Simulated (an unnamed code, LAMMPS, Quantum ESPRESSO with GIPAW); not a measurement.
# From local structure to NMR parameters in Al8Ba4O16

The model is an aluminate glass of 28 atoms, Al8Ba4O16, relaxed by DFT.

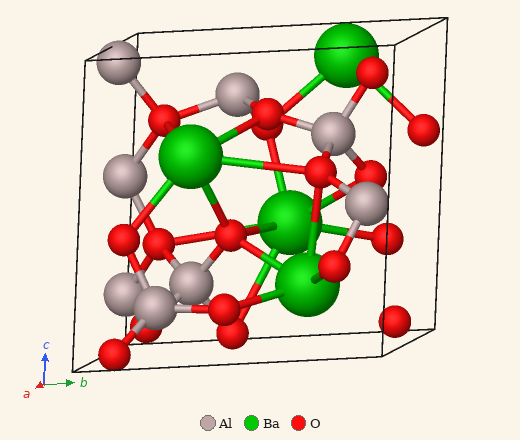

The relaxed model (aluminium light grey, barium green, oxygen red). Bonds to atoms that aren't drawn are left out. Some periodic images of atoms are drawn too.

| atom | surroundings | mean bond (Å) |
| --- | --- | --- |
| Ba9 | Ba[7] | 2.929 |
| Ba10 | Ba[7] | 2.883 |
| Ba11 | Ba[7] | 2.862 |
| Ba12 | Ba[5] | 2.700 |

Q: Estimate the NMR parameters of these atoms (PBE; GIPAW shieldings, PAW field gradients).

σ_iso holds no macroscopic shape term. C_Q is for 137Ba.

| atom | σ_iso (ppm) | span (ppm) | C_Q (MHz) | η_Q |
| --- | --- | --- | --- | --- |
| Ba9 | 5143 | 363 | 91.6 | 0.85 |
| Ba10 | 4961 | 337 | 75.7 | 0.82 |
| Ba11 | 4847 | 520 | 55.9 | 0.93 |
| Ba12 | 4910 | 501 | -77.3 | 0.24 |

The shares of structural units belong to this one small cell, cooled at 50 K/ps, and are not those of a real glass; strain and the lack of motion tend to raise C_Q of tetrahedral and modifier sites. Spin-orbit coupling is missing, which matters for the heavy atoms and their light neighbours. The k mesh (2×2×2, shifted) is coarse and was not converged for this cell.

Source: calculation with the unnamed code and Quantum ESPRESSO with GIPAW.

Wall times in the study that this comes from, which may hold more runs than are used here (PBE, BaAl2O4, 28 atoms, k-mesh 2×2×2), on shared hosts:

| program | run | cutoff | hardware | wall time |
| --- | --- | --- | --- | --- |
| unnamed code | SCF and fields at the nuclei | 420 eV | 4 threads of Intel Xeon 6975P-C (Granite Rapids) | 5.5 s |

Each time is that of one step. Some steps read the files of earlier runs, which need not all be listed here.

[Hosts, paths, dates, database ids (printed as entryN), source tags and the programs' standing remarks are cut or masked in the printed files.]

[Where a shifted k mesh is named, it is that of the shielding runs; field gradients and relaxations by the unnamed code can have run on the unshifted mesh.]

[This study's Quantum ESPRESSO runs used a patched development version (8.0dev).]
